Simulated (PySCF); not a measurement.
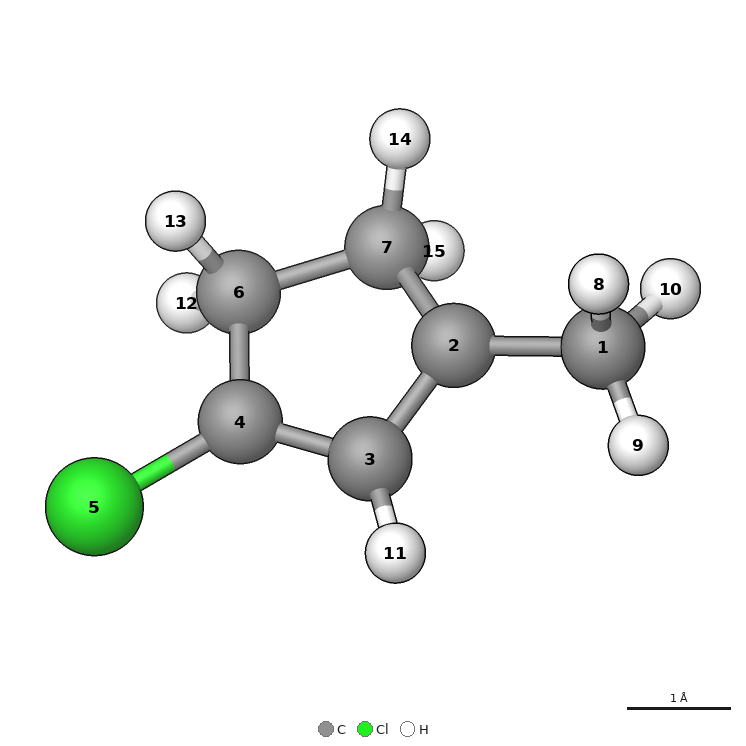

Orthographic view with a scale bar. State: charge +1, singlet. Geometry: a frame of a GFN2-xTB molecular-dynamics simulation, not a minimum.

Give an XYZ file in the frame of the picture: x to the right, y up, z towards the viewer, origin at the mean of the atomic positions.

```xyz
15
C6H8Cl
C    2.06  -0.07   0.70
C    0.60  -0.05   0.18
C   -0.22  -1.16   0.42
C   -1.49  -0.80   0.06
Cl  -2.91  -1.63   0.29
C   -1.50   0.47  -0.65
C   -0.05   0.91  -0.69
H    2.02   0.55   1.59
H    2.41  -1.03   0.99
H    2.72   0.50  -0.07
H    0.03  -2.08   0.96
H   -2.01   0.37  -1.68
H   -2.12   1.17  -0.07
H    0.07   1.97  -0.37
H    0.41   0.88  -1.66
```

Time and hardware: the PBE0/pcSseg-1 NMR shielding run behind this (15 atoms in its input) took 72 s on one thread (processor not recorded).
